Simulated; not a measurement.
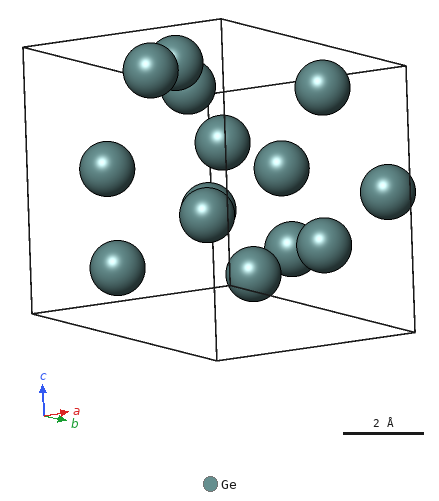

Starting frame of a dynamics run of an amorphous cell of composition Ge (14 atoms in the cell). It starts from the last geometry of an earlier run, with fresh velocities. Style: spheres-only. Shown: the simulation cell, from a free direction.

Method: DFT PBE, scalar-relativistic, plane waves, PAW.

The input:
```yaml
crystal:
  lattice:
    - [6.678448, 0.021625, -0.150305]
    - [0.021625, 7.032622, -0.169154]
    - [-0.150305, -0.169154, 6.875297]
  atoms:
    - { symbol: Ge, position: [0.1072493272, 0.7683808007, 0.9726053738] }
    - { symbol: Ge, position: [0.5653234062, 0.0700390975, 0.8612818594] }
    - { symbol: Ge, position: [0.746554671, 0.8076121507, 0.9075267906] }
    - { symbol: Ge, position: [0.9865684032, 0.3089750236, 0.4914441582] }
    - { symbol: Ge, position: [0.3584600879, 0.0776037956, 0.1437741889] }
    - { symbol: Ge, position: [0.9107356991, 0.217844346, 0.0867862879] }
    - { symbol: Ge, position: [0.2193404279, 0.735830619, 0.4915697317] }
    - { symbol: Ge, position: [0.9170201874, 0.6021376205, 0.2618747517] }
    - { symbol: Ge, position: [0.4730252265, 0.549576593, 0.6847985999] }
    - { symbol: Ge, position: [0.3470524039, 0.4440684031, 0.9785893312] }
    - { symbol: Ge, position: [0.359345093, 0.0384238724, 0.508308021] }
    - { symbol: Ge, position: [0.5918902778, 0.7799421263, 0.3135046284] }
    - { symbol: Ge, position: [0.5111762879, 0.41005933, 0.3842395154] }
    - { symbol: Ge, position: [0.8842219078, 0.9958418, 0.5346999177] }
  symmetry: { detect: false }
basis:
  ecutwfc: 420
  xc_grid: 1
kpoints:
  mp_grid: { grid: [1, 1, 1], shift: [0.25, 0.25, 0.25] }
hamiltonian:
  xc: pbe
scf:
  occupations: { method: fermi_dirac, width: 0.1861 }
  lower_state_search: "off"
  convergence: { dr2_threshold: 1.0e-05 }
output:
  forces: true
  stress: true
md:
  timestep: 3.0
  n_steps: 111
  ensemble: nvt_langevin
  friction: 0.005
  temperature: 2160.0
  initial_velocities: maxwell_boltzmann
  seed: 6090
```

Launched with:
```bash
dft run input.yaml --threads 2 --pin off --max-ram 5120MiB --backend cpu --events-out ev --progress --plain --runs-dir out
```

> Predict how the run goes.

Over the second half the temperature averages 1688 K (spread ±161 K). The potential energy still changes at the end, so equilibrium isn't shown. The potential energy in the second half lies on average 143 meV per atom below the first frame. The mean pressure there is 1.3 GPa. Root-mean-square distances from the starting positions over the second half, with the common drift of all atoms taken out: Ge 1.07 Å. That is a large part of the typical shortest distance between atoms in the first frame, about 2.3 Å and still growing: the atoms leave their places as in a liquid.

Along the run (each row but the first and the last is the mean over the interval that it begins):

```
time (fs)  potential energy (meV/atom)  T (K)  p (GPa)
      0.0                          0.0   2006      3.9
     39.0                        -61.6   2050      2.5
     78.0                        -86.0   1890      2.6
    117.0                       -124.1   1769      2.0
    156.0                       -134.9   1878      1.7
    195.0                       -123.5   1580      1.4
    234.0                       -155.8   1636      0.8
    273.0                       -166.0   1818      1.2
    312.0                       -143.0   1863      1.8
```

The paths of the atoms:

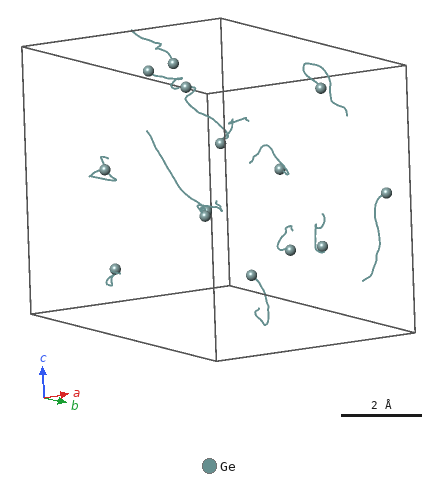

Limits of the set-up: the periodic images lie only 6.7 Å apart, so the values are limited by the cell's size.

The PBE dynamics run behind this (14 atoms in its input) needed 6.7 min of wall time on 2 threads of Intel Xeon at 2.5 GHz (Skylake/Cascade Lake), with a peak memory of 0.55 GiB. The host was shared, so the time is rough. The program was a development build.
